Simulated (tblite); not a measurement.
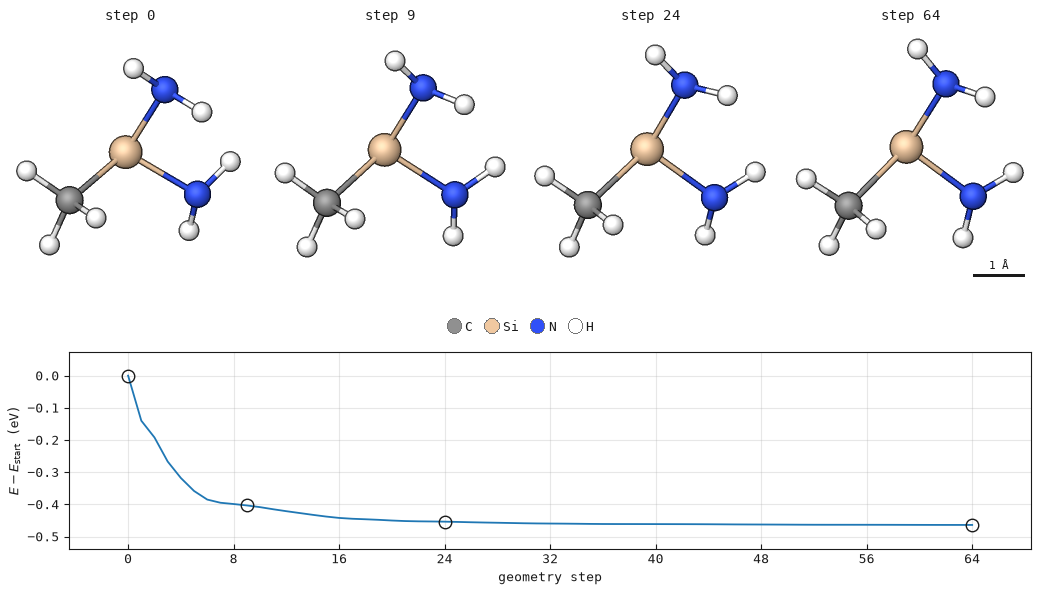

Frames of a relaxation of CH7N2Si (multiplicity 2), marked on the history of the run. The picture is a ball-and-stick view, seen at a tilt.

All numbers below come from tblite, GFN2-xTB geometry optimisation, gas phase. 

What happens along the run?

The energy falls by 0.464 eV in 64 geometry steps. The atom that moves furthest after the best rigid fit is an H atom (0.40 Å). Largest moves by element: H 0.40 Å, N 0.18 Å, Si 0.15 Å, C 0.12 Å. Near-neighbour distances that change, for instance: C–Si 1.839 → 1.910 Å, N–Si 1.690 → 1.739 Å, C–H 1.107 → 1.085 Å, H–N 1.020 → 1.007 Å. Bond angles that change, for instance: Si–N–H 106.0° → 117.7°, Si–N–H 107.9° → 117.4°, N–Si–N 94.0° → 102.7°. Cost: 0.24 s on 1 thread of Arm Neoverse V1 (shared host). From step 0 to 9: an N atom moves most (0.18 Å), energy −0.403 eV. From step 9 to 24: an H atom moves most (0.20 Å), energy −0.050 eV. From step 24 to 64: H atoms move most (0.16 Å), energy −0.010 eV.
